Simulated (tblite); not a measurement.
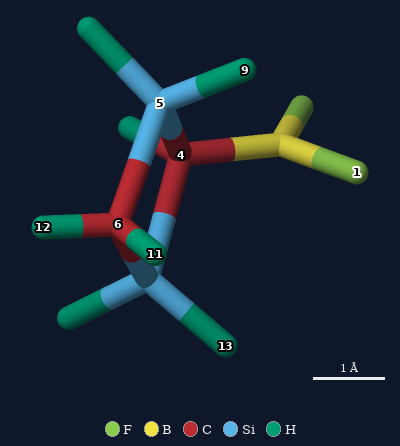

Figure 1. The input geometry (stick view, seen at a tilt; atoms are numbered from 1 in the order of the input). Bond lengths as drawn: B–C 1.53 Å, B–F 1.33 Å, C–H 1.09 Å, C–Si 1.92 to 1.94 Å and H–Si 1.46 to 1.47 Å.

**Frequency calculation, with input and output: C2H7BF2Si2**

The run: frequency calculation of C2H7BF2Si2, SMILES FB(F)C1[SiH2]C[SiH2]1. Method and program: GFN2-xTB harmonic vibrations, gas phase (tblite 0.8.0).

It belongs to a series of runs on one base structure; here: H on C replaced by BF2.

The input
```
{"job": {"kind": "ir", "xc": "GFN2-xTB", "basis": "xTB"}, "charge": 0, "multiplicity": 1}
F      2.008161    -0.549456     1.638971
B      1.990930    -0.630458     0.309252
F      3.154469    -1.038112    -0.188618
C      0.754983    -0.287762    -0.525958
Si    -0.030486     1.452881    -0.201656
C     -1.689922     0.567671     0.182800
Si    -0.886224    -1.166560     0.006505
H      0.962300    -0.435808    -1.585065
H      0.540547     2.187193     0.926053
H     -0.010037     2.285600    -1.407515
H     -2.107412     0.781396     1.162816
H     -2.479914     0.768702    -0.536023
H     -0.793214    -1.916276     1.257818
H     -1.414858    -2.019484    -1.061548
```

The first line tells a small driver script what to run in tblite; the rest is the geometry in Å.

Machine: 1 CPU thread, shared host.

Launched with:
```bash
OMP_NUM_THREADS=1 python <driver script> task.json out
```

The program's output
```
mode    cm-1     km/mol
  1      29.9      0.00
  2      41.6      0.25
  3     104.1      1.66
  4     137.3      0.97
  5     277.9      4.87
  6     364.7      1.06
  7     418.1     54.32
  8     419.7      0.94
  9     453.7     11.44
 10     492.3      1.02
 11     509.7      1.54
 12     515.5     11.77
 13     581.7      7.03
 14     617.5     56.14
 15     649.0    131.73
 16     686.9      2.40
 17     698.6    233.87
 18     701.4    149.79
 19     760.8    267.13
 20     770.0    451.16
 21     787.0    189.74
 22     870.7     34.43
 23     921.7      1.41
 24    1031.7     56.39
 25    1080.4     60.33
 26    1084.6     61.58
 27    1227.6    304.87
 28    1284.9    781.10
 29    1454.1      6.38
 30    2235.8    144.88
 31    2242.6    587.49
 32    2274.9    286.33
 33    2278.5    388.62
 34    2981.0     26.98
 35    3012.1     30.27
 36    3020.8      9.32
```

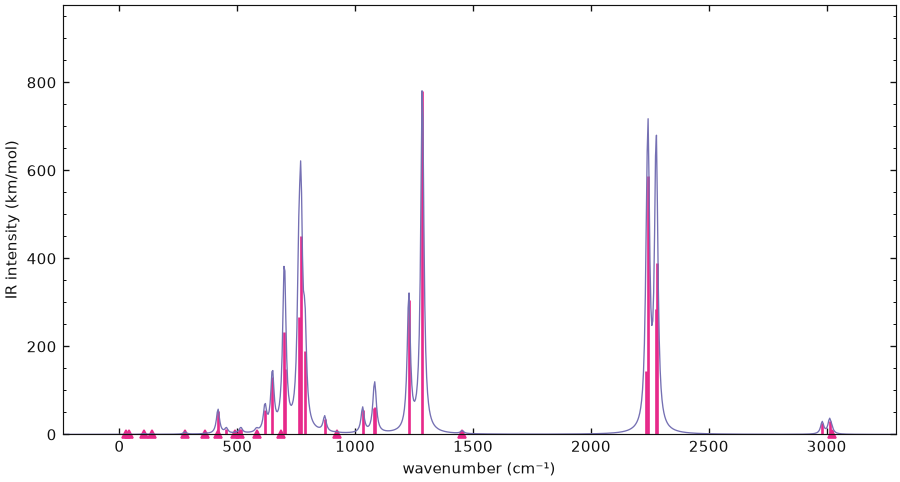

Figure 2. Harmonic infrared spectrum, unscaled: sticks (degenerate modes added up, dark ones marked on the axis) with a Lorentzian envelope of 16 cm⁻¹ full width, scaled to the tallest stick. 36 modes from 30 to 3021 cm⁻¹, none imaginary. The strongest line is at 1285 cm⁻¹ (781 km/mol).

Results in brief

```csv
quantity,value
outcome,converged
total energy,−600.8017 eV
zero-point energy,52.9210 kcal/mol
peak memory,0.17 GiB
```

Timing: the GFN2-xTB harmonic vibrations run behind this (14 atoms in its input) took 0.49 s of wall time on one thread of Arm Neoverse V1. The machine was shared with other jobs, which can slow a run.
